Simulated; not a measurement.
Cl$_{4}$F$_{2}$In$_{2}$

The calculation's input:

```
crystal:
  periodic: [false, false, false]
  atoms:
    - {symbol: F, position_ang: [2.805178, -0.956195, 0.772883]}
    - {symbol: In, position_ang: [0.964404, -1.423988, 0.464767]}
    - {symbol: Cl, position_ang: [0.065163, -3.514254, 0.653713]}
    - {symbol: Cl, position_ang: [0.344555, -0.314803, -1.679554]}
    - {symbol: In, position_ang: [-0.966402, 1.423688, -0.465240]}
    - {symbol: F, position_ang: [-2.814642, 0.990939, -0.779401]}
    - {symbol: Cl, position_ang: [-0.028011, 3.497564, -0.644539]}
    - {symbol: Cl, position_ang: [-0.370244, 0.297040, 1.677371]}
basis:
  gaussian: {orbitals: def2-TZVPP}
hamiltonian: {xc: pbe0, dispersion: d4}
output: {orbitals: {seedname: orbitals}}
```

Launched as:

```sh
dft run in.yaml --threads 2 --pin off --events-out ev --progress --plain --max-ram 20480MiB --backend cuda --devices 0, --max-vram 18GiB
```

Geometry: PBE0-D4/def2-TZVP; core potentials replace the inner electrons of In.

Level of theory: RKS PBE0-D4/def2-TZVPP.

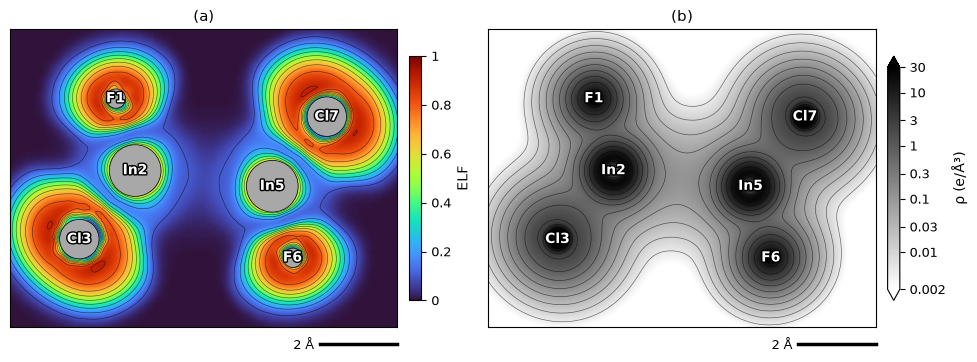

Figure 1. (a) electron localisation function; (b) electron density on the plane of atoms F6, In5 and Cl7. Grey discs cover the atomic cores in the ELF map.

Question: Interpret the plot.

Answer: Atoms in the plane: F, In and Cl. In–F (1.92 Å): ρ is about 0.85 e/Å³ halfway; the ELF peaks at about 0.85 in the valence shell of F, 0.5 Å from its nucleus, and drops to about 0.15 between the two atoms. In–Cl (2.28 Å): the density is about 0.64 e/Å³ at the midpoint; the ELF peaks at about 0.80 in the valence shell of Cl, 0.9 Å from its nucleus, and drops to about 0.15 between the two atoms. The ELF also peaks beside Cl3, F6, Cl7 and F1, away from the bonds: lone-pair regions.

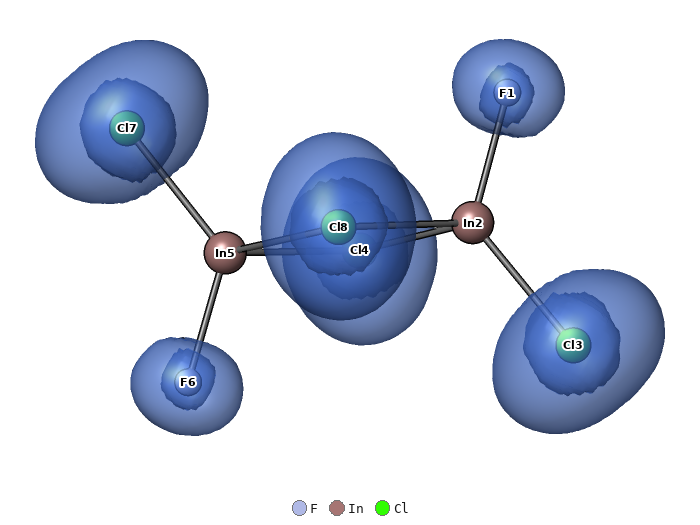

Figure 2. Isosurface of the ELF at 0.75 (blue), seen across its widest extent. Only the valence region is drawn (cores and ρ < 0.01 e/Å³ removed).

Question: Describe the localisation domains.

Answer: The surface consists of four regions wrapped around Cl (the valence shell of each) and two regions wrapped around F (the valence shell of each).

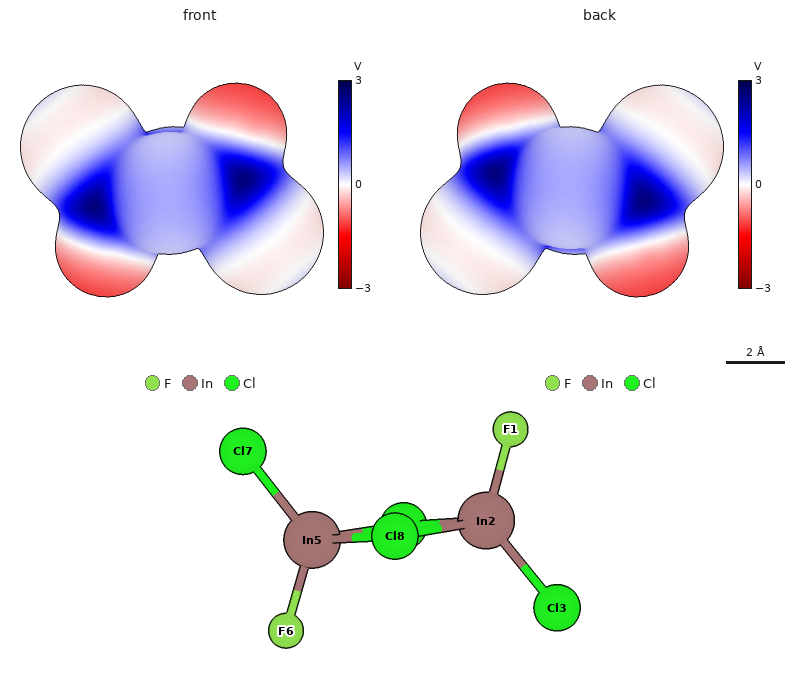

Figure 3. The electrostatic potential painted on the density surface at 0.001 e/bohr³, seen from the front and from behind; red is negative and blue positive. The bare structure is drawn below in the same view.

Question: Which sites attract a positive test charge, and which a negative one?

Answer: A positive charge is drawn to the negative regions and a negative charge to the positive ones. The most negative region (about −1.1 V) lies over F1 and F6, the most positive (about +2.5 V) over In2 and In5.

Run time: the PBE0-D4/def2-TZVPP single point behind this (8 atoms in its input) took 4 s (wall time) on one NVIDIA H100 GPU, with 2 threads of AMD EPYC 7R13. The host and GPU were shared, and the program was a development build.
